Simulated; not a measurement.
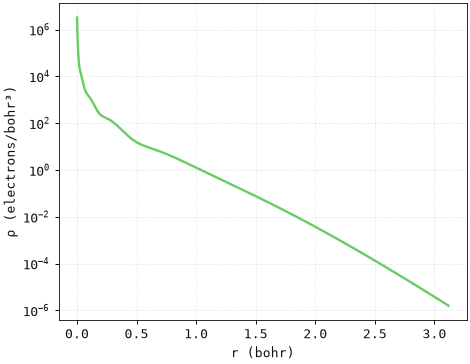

The Am¹⁵⁺ ion; electrons: [Xe] 4f14 5d10 6s2. Level of theory: scalar-relativistic Kohn-Sham, exchange-only LDA, spin-polarised, spherical densities, point nucleus. Computed with the in-house radial solver.

```
Z 95
configuration [Hg]
relativity scalar-relativistic
functional lda,
spin polarised
nucleus point
c 137.035999084
```

The plot shows the electron density ρ(r) on a logarithmic scale.

Question: What does the plot show?

Answer: The density falls from 3.3×10⁶ electrons/bohr³ at the inner end (r = 0.00053 bohr) to 0.001 at r = 2.20 bohr, a common measure of the size of an atom or ion. The highest occupied orbital, 6s (⟨r⟩ = 1.18 bohr, −279.4 eV), is also the most diffuse and sets the fall-off far out: over the last part drawn ln ρ falls by 7.2 per bohr, against 2√(−2ε) = 9.1 for the pure exponential. The steps in the slope mark the shells; the radial density has its minima at 0.016, 0.071 and 0.20 bohr.

Time and hardware: the run behind this took 0.33 s (wall time) on one thread (processor not recorded).
